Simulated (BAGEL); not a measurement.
# C4H4F+ (SMILES FC[c+]1cc1): PBE0/def2-SVP (density fitting with qzvpp-jkfit)

What is the energy change on altering one bond length of C4H4F+ at PBE0/def2-SVP (density fitting with qzvpp-jkfit)? 

Program for the calculation: BAGEL 1.2.2.

6 further runs of the same task are left out: 6 that didn't finish. Runs told in other sessions of the task aren't counted.

**1. Starting point**

C4H4F+: 9 atoms, total charge +1, spin state singlet. As SMILES, `FC[c+]1cc1`. Geometry: relaxed at GFN2-xTB. This is one conformer, not always the lowest.

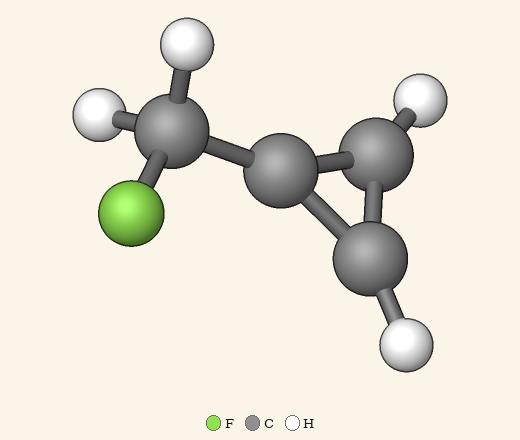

Viewed from a chosen angle; fluorine green, carbon grey, hydrogen white.

**2. A single-point energy at PBE0/def2-SVP (density fitting with qzvpp-jkfit)**

Input file calc.json:

```json
{ "bagel" : [

{
  "title" : "molecule",
  "basis" : "svp",
  "df_basis" : "qzvpp-jkfit",
  "angstrom" : true,
  "geometry" : [
    { "atom" : "F", "xyz" : [    0.171670,    2.069350,   -0.675800 ] },
    { "atom" : "C", "xyz" : [    0.566300,    0.794510,   -0.882190 ] },
    { "atom" : "C", "xyz" : [   -0.031910,   -0.110430,    0.062150 ] },
    { "atom" : "C", "xyz" : [   -0.233110,   -1.378260,    0.600920 ] },
    { "atom" : "C", "xyz" : [   -0.876400,   -0.311270,    1.155860 ] },
    { "atom" : "H", "xyz" : [    1.669520,    0.754920,   -0.811570 ] },
    { "atom" : "H", "xyz" : [    0.298440,    0.508720,   -1.916950 ] },
    { "atom" : "H", "xyz" : [   -0.023350,   -2.427940,    0.579900 ] },
    { "atom" : "H", "xyz" : [   -1.541150,    0.100410,    1.887700 ] }
  ]
},
{ "title" : "ks", "xc_func" : "pbe0", "charge" : 1 },
{ "title" : "print", "file" : "orbitals.molden", "orbitals" : true }

]}
```

Started as:

```console
$ BAGEL_NUM_THREADS=1 BAGEL calc.json > calc.out
```

The log of the run:

```text
* using 1 threads per process

  ===============================================================
  ===============================================================

  *** Geometry ***

  { "atom" : "F", "xyz" : [      0.324409,      3.910505,     -1.277077 ] },
  { "atom" : "C", "xyz" : [      1.070152,      1.501406,     -1.667097 ] },
  { "atom" : "C", "xyz" : [     -0.060301,     -0.208682,      0.117446 ] },
  { "atom" : "C", "xyz" : [     -0.440514,     -2.604534,      1.135574 ] },
  { "atom" : "C", "xyz" : [     -1.656156,     -0.588215,      2.184259 ] },
  { "atom" : "H", "xyz" : [      3.154936,      1.426592,     -1.533645 ] },
  { "atom" : "H", "xyz" : [      0.563970,      0.961341,     -3.622510 ] },
  { "atom" : "H", "xyz" : [     -0.044125,     -4.588142,      1.095852 ] },
  { "atom" : "H", "xyz" : [     -2.912351,      0.189747,      3.567236 ] },

  Number of auxiliary basis functions:      449

  Since a DF basis is specified, we compute 2- and 3-index integrals:
    o Being stored without compression. Storage requirement is 0.029 GB

  Number of basis functions:       90
  Number of electrons      :       37

    * METHOD: MOLECULE                             0.34

  *** Kohn-Sham DFT ***

    * Removing 16972 points whose weight is below 1.00e-10
    * Grid points: 117182

  === Nuclear Repulsion ===
   152.4636670660

       - DIIS with orbital gradients will be used.

  === KS iteration (pbe0 / svp) ===
      0       -221.67255169          0.13221535           0.52
      1       -187.88581820          0.18255931           0.50
      2       -181.12913872          0.19652505           0.50
      3       -241.66639173          0.12597887           0.50
      4       -250.46066475          0.06625914           0.51
      5       -251.96690309          0.05231345           0.51
      6       -253.75670876          0.01078492           0.51
      7       -253.75630793          0.01025852           0.50
      8       -253.81233436          0.00157591           0.50
      9       -253.81344192          0.00089724           0.50
     10       -253.81379787          0.00044818           0.52
     11       -253.81389291          0.00006995           0.52
     12       -253.81389525          0.00001154           0.51
     13       -253.81389530          0.00000725           0.51
     14       -253.81389532          0.00000116           0.51
     15       -253.81389532          0.00000072           0.51
     16       -253.81389532          0.00000016           0.51
     17       -253.81389532          0.00000017           0.51
     18       -253.81389532          0.00000003           0.51
     19       -253.81389532          0.00000002           0.51
     20       -253.81389532          0.00000000           0.51
    * SCF iteration converged.

    * Permanent dipole moment:
           (    0.188121,     1.938697,    -0.667585) a.u.

    * METHOD: KS                                  11.69

    * METHOD: PRINT                                0.03

  ===============================================================
```

It took 12 s on 1 thread of Arm Neoverse N1, shared host; peak memory 0.47 GiB.

**3. The distorted shape**

Input file dft.json:

```json
{ "bagel": [

{
  "title": "molecule",
  "basis": "svp",
  "df_basis": "qzvpp-jkfit",
  "angstrom": true,
  "geometry": [
    { "atom": "F", "xyz": [       0.053282,       2.451798,      -0.613884 ] },
    { "atom": "C", "xyz": [       0.566300,       0.794510,      -0.882190 ] },
    { "atom": "C", "xyz": [      -0.031910,      -0.110430,       0.062150 ] },
    { "atom": "C", "xyz": [      -0.233110,      -1.378260,       0.600920 ] },
    { "atom": "C", "xyz": [      -0.876400,      -0.311270,       1.155860 ] },
    { "atom": "H", "xyz": [       1.669520,       0.754920,      -0.811570 ] },
    { "atom": "H", "xyz": [       0.298440,       0.508720,      -1.916950 ] },
    { "atom": "H", "xyz": [      -0.023350,      -2.427940,       0.579900 ] },
    { "atom": "H", "xyz": [      -1.541150,       0.100410,       1.887700 ] }
  ]
},

{
  "title": "ks",
  "xc_func": "pbe0",
  "charge": 1
},

{
  "title": "print",
  "file": "orbitals.molden",
  "orbitals": true
}

]}
```

Started as:

```console
$ BAGEL_NUM_THREADS=1 BAGEL dft.json > dft.out
```

The log of the run:

```text
* using 1 threads per process

  ===============================================================
  ===============================================================

  *** Geometry ***

  { "atom" : "F", "xyz" : [      0.100688,      4.633227,     -1.160073 ] },
  { "atom" : "C", "xyz" : [      1.070152,      1.501406,     -1.667097 ] },
  { "atom" : "C", "xyz" : [     -0.060301,     -0.208682,      0.117446 ] },
  { "atom" : "C", "xyz" : [     -0.440514,     -2.604534,      1.135574 ] },
  { "atom" : "C", "xyz" : [     -1.656156,     -0.588215,      2.184259 ] },
  { "atom" : "H", "xyz" : [      3.154936,      1.426592,     -1.533645 ] },
  { "atom" : "H", "xyz" : [      0.563970,      0.961341,     -3.622510 ] },
  { "atom" : "H", "xyz" : [     -0.044125,     -4.588142,      1.095852 ] },
  { "atom" : "H", "xyz" : [     -2.912351,      0.189747,      3.567236 ] },

  Number of auxiliary basis functions:      449

  Since a DF basis is specified, we compute 2- and 3-index integrals:
    o Being stored without compression. Storage requirement is 0.029 GB

  Number of basis functions:       90
  Number of electrons      :       37

    * METHOD: MOLECULE                             0.34

  *** Kohn-Sham DFT ***

    * Removing 16405 points whose weight is below 1.00e-10
    * Grid points: 117749

  === Nuclear Repulsion ===
   143.9207686627

       - DIIS with orbital gradients will be used.

  === KS iteration (pbe0 / svp) ===
      0       -223.19443925          0.12785180           0.53
      1       -191.71470626          0.17534456           0.51
      2       -191.21274153          0.14328895           0.52
      3       -198.47558641          0.17850936           0.51
      4       -244.02007321          0.10241917           0.51
      5       -253.03353010          0.03247305           0.51
      6       -241.87557123          0.08236676           0.51
      7       -253.36918763          0.02456506           0.52
      8       -253.66374931          0.01270539           0.51
      9       -253.72338316          0.00682381           0.51
     10       -253.74288225          0.00348952           0.51
     11       -253.74928363          0.00131993           0.51
     12       -253.75005011          0.00080571           0.51
     13       -253.75037956          0.00013443           0.52
     14       -253.75038596          0.00007996           0.52
     15       -253.75038862          0.00002783           0.51
     16       -253.75038896          0.00001093           0.51
     17       -253.75038901          0.00000593           0.51
     18       -253.75038903          0.00000156           0.51
     19       -253.75038903          0.00000061           0.51
     20       -253.75038903          0.00000012           0.52
     21       -253.75038903          0.00000004           0.51
     22       -253.75038903          0.00000002           0.50
     23       -253.75038903          0.00000001           0.51
    * SCF iteration converged.

    * Permanent dipole moment:
           (    0.075487,     2.577945,    -0.670094) a.u.

    * METHOD: KS                                  13.32

    * METHOD: PRINT                                0.03

  ===============================================================
```

Run time: 14 s. Hardware: 1 thread of Arm Neoverse N1, shared host; peak memory 0.47 GiB.

**4. What came out**

Level: PBE0/def2-SVP (density fitting with qzvpp-jkfit).

| quantity | value |
| --- | --- |
| first shape: total energy | -253.81390 Eh |
| first shape: HOMO energy | -15.08 eV |
| first shape: LUMO energy | -7.64 eV |
| first shape: HOMO–LUMO gap | 7.44 eV |
| distorted shape: total energy | -253.75039 Eh |
| distorted shape: HOMO energy | -14.62 eV |
| distorted shape: LUMO energy | -7.89 eV |
| distorted shape: HOMO–LUMO gap | 6.74 eV |
| energy change with the F1–C2 bond stretched from 1.350 to 1.755 Å | 1.728 eV |

What this shows: With the F1–C2 bond stretched from 1.350 to 1.755 Å the energy rises by 1.73 eV (40 kcal/mol). The first shape isn't relaxed at this level, so the change isn't measured from a minimum.
